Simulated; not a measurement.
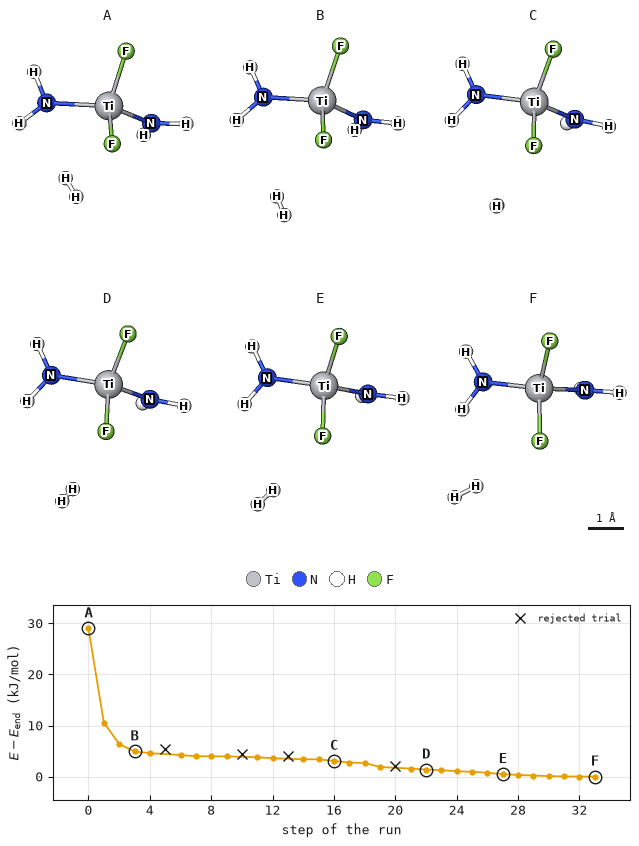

Frames of a relaxation of TiN$_{2}$H$_{6}$F$_{2}$, marked on the history of the run. Style: ball-and-stick. Shown at a tilt.

The run was meant to prepare an end point of a later path (reaction) calculation, from a guessed geometry; whether the relaxed structure still is that end point isn't judged here.

Level of theory: RKS PBE-D4/def2-SVP. Settings: no spin polarisation; force threshold 0.03 eV/Å; at most 50 steps.

> Describe the path.

After 29 accepted moves (33 points after the start) the energy has fallen by 29.0 kJ/mol. The largest force component goes from 1.7 to 0.015 eV/Å. The line search rejected the trial steps at points 5, 10, 13, 20 of the run, counted from 0. The forces were under the threshold at step 14 (counted from 0), but the run went on from there. An H atom moves most after the best rigid fit: 1.77 Å. By element the largest moves are H 1.77 Å, F 0.75 Å, N 0.54 Å, Ti 0.19 Å. Among the contacts that change: H–Ti 2.690 → 3.995 Å, H–Ti 2.902 → 3.382 Å, N–Ti 2.001 → 1.868 Å, H–H 0.723 → 0.771 Å. Among the angles between lasting bonds that change: Ti–N–H 119.5° → 125.8°, N–Ti–F 114.2° → 110.1°, F–Ti–F 107.0° → 110.9°. Cost: 43 s on 4 threads of Intel(R) Xeon(R) CPU @ 2.80GHz (Skylake/Cascade Lake) (shared host), peak memory 0.21 GiB. From step 0 to 3: H atoms move most (0.56 Å), energy −24.1 kJ/mol. From step 3 to 16: an H atom moves most (0.45 Å), energy −1.85 kJ/mol. From step 16 to 22: an H atom moves most (0.50 Å), energy −1.70 kJ/mol. From step 22 to 27: an H atom moves most (0.57 Å), energy −0.88 kJ/mol. From step 27 to 33: an H atom moves most (0.54 Å), energy −0.49 kJ/mol.
